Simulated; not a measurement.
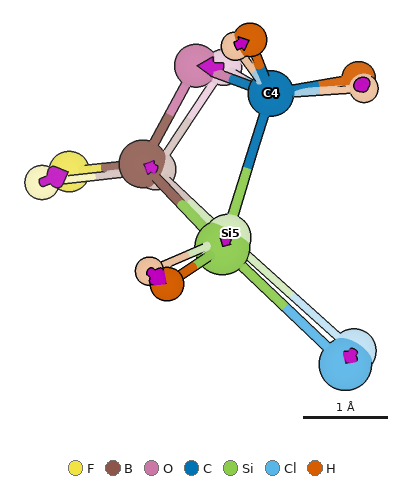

This is a relaxation of CH3BClFOSi (coarse preliminary run). The starting structure is drawn faded, the final one solid; purple arrows show the displacements, at their true length. The two geometries are superimposed by the best rigid fit.

A ball-and-stick model, seen at a tilt.

The start comes from a force field.

Level of theory: RKS PBE-D4/def2-SVP. (force threshold 0.03 eV/Å; at most 200 steps)

What happened in the run?

Answer. The atom that moves furthest after the best rigid fit is the F atom (0.48 Å). Largest moves by element: F 0.48 Å, O 0.34 Å, H 0.32 Å, Cl 0.22 Å, B 0.19 Å, Si 0.14 Å. Some distances before and after: C–O 1.289 → 1.477 Å, B–F 1.487 → 1.325 Å, C–Si 1.790 → 1.934 Å, B–O 1.509 → 1.371 Å. Bond angles that change, for instance: F–B–Si 132.0° → 145.3°, Cl–Si–H 117.8° → 107.6°, F–B–O 131.5° → 122.1°. The energy falls by 46.7 kcal/mol in 5 accepted moves (7 points after the start). The largest force component goes from 8.6 to 0.029 eV/Å. The line search rejected the trial steps at points 3, 6 of the run, counted from 0.

Time and hardware: the run behind this (9 atoms in its input) needed 13 s on 4 threads of Arm Neoverse V1. The command was `dft run in.yaml --threads 4 --pin off --events-out ev --progress --plain --max-ram 10444MiB`. The host was shared with other jobs. The program was a development build.
